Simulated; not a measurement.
# PF3: what the fields show

Input

```
crystal:
  periodic: [false, false, false]
  atoms:
    - {symbol: F, position_ang: [0.979333, -1.211159, 0.368584]}
    - {symbol: F, position_ang: [-0.272407, -0.873440, -1.656152]}
    - {symbol: F, position_ang: [-0.336177, 0.781443, 0.086781]}
    - {symbol: P, position_ang: [0.753791, -0.064703, -0.728213]}
basis:
  gaussian:
    orbitals: def2-TZVPD
hamiltonian:
  xc: {name: PBE0}
output:
  forces: true
  orbitals: {seedname: orbitals}
```

Launched as:

```sh
dft run input.yaml --threads 1 --pin off --max-ram 2610MiB --events-out events.jsonl --progress --plain --runs-dir runs
```

Geometry: r2SCAN-D4/def2-SVP.

The calculation used isolated molecule in a Gaussian basis; Kohn-Sham density functional theory, functional PBE0.

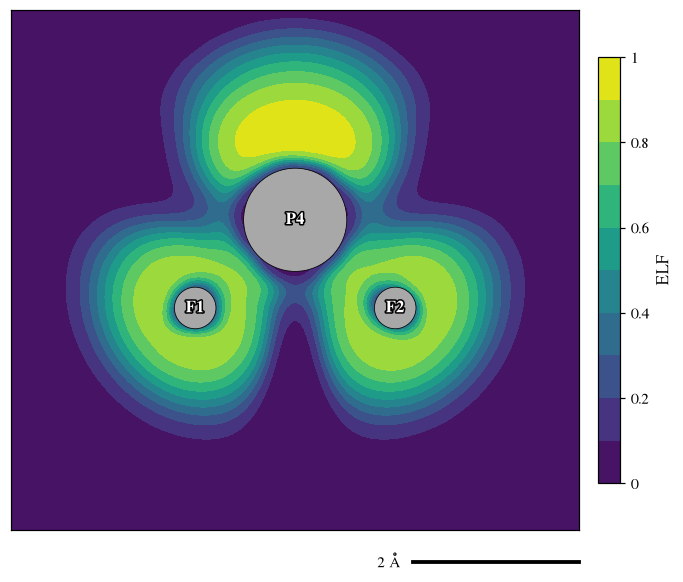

Figure 1. Electron localisation function on the plane of atoms F1, P4 and F2. Grey discs cover the atomic cores.

**Interpret the plot.**

The section cuts through F and P sites.
P–F (1.60 Å): the ELF peaks at about 0.80 between the atoms (a shared but strongly polarised pair).
The ELF also peaks beside F2, F1 and P4, away from the bonds: lone-pair regions.

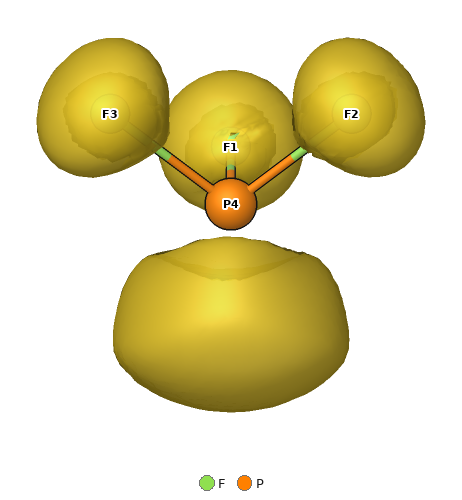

Figure 2. Isosurface of the ELF at 0.8 (yellow), seen from one side. Core shells and regions of very low density are left out.

**Where are the electrons localised?**

The ELF exceeds this value in one lobe on P, pointing away from the bonds (lone pairs) and three regions wrapped around F (its lone pairs, merged into a ring or cap).

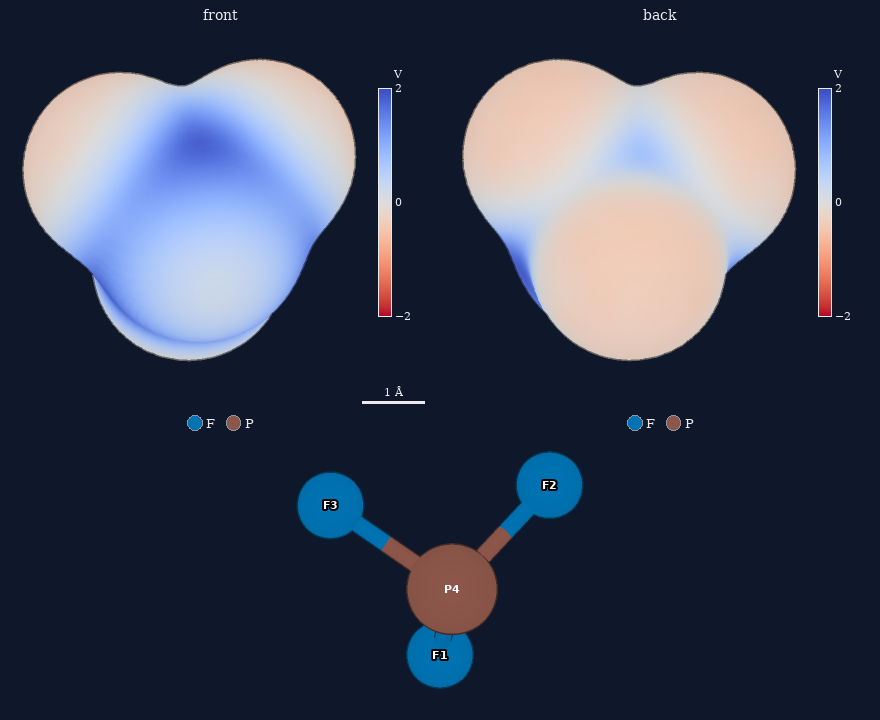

Figure 3. The electrostatic potential painted on the density surface at 0.002 e/bohr³, seen from the front and from behind; the colour scale runs from red (negative) to blue (positive). The bare structure is drawn below in the same view.

**Which sites attract a positive test charge, and which a negative one?**

A positive charge is drawn to the negative regions and a negative charge to the positive ones. The most negative region (about −0.4 V) lies over F1, F2 and F3, the most positive (about +1.8 V) over P4.

**What dipole moment does the calculation give?**

Its dipole moment is 1.24 D.

Timing: the run behind this (4 atoms in its input) took 11 s of wall time on one thread of AMD EPYC (Zen 3). The host was shared, so the time is rough. The program was a development build.
